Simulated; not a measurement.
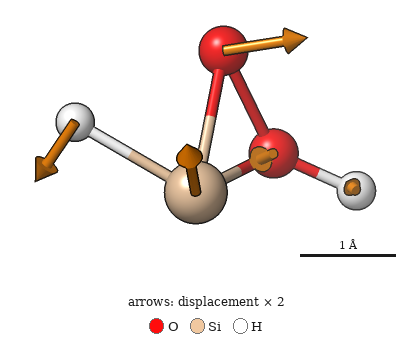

This is a relaxation of SiH$_{2}$O$_{2}$. The starting structure is drawn; orange arrows show the displacements, 2 times their true length. The two geometries are superimposed by the best rigid fit.

Style: ball-and-stick. Shown at a tilt.

The calculation used an electronic-structure code, RKS PBE-D4/def2-SVP. (force threshold 0.03 eV/Å; at most 250 steps)

What happened in the run?

The atom that moves furthest after the best rigid fit is an O atom (0.47 Å). Largest moves by element: O 0.47 Å, Si 0.42 Å, H 0.41 Å. Near-neighbour distances that change, for instance: O–Si 1.617 → 2.010 Å, O–O 1.320 → 1.496 Å, O–Si 1.712 → 1.816 Å, H–Si 1.472 → 1.554 Å. Bond angles that change, for instance: O–O–H 138.2° → 101.3°, O–Si–H 71.4° → 97.1°, O–Si–H 105.0° → 89.5°. Among other motions, torsion angles change about O–Si by about 50°. Over 6 geometry steps the energy falls by 3.406 eV. Largest force component: 7.7 eV/Å at the start, 0.012 eV/Å at the end. The run took 5.5 s on 2 threads of Arm Neoverse V1, with other jobs on the host.
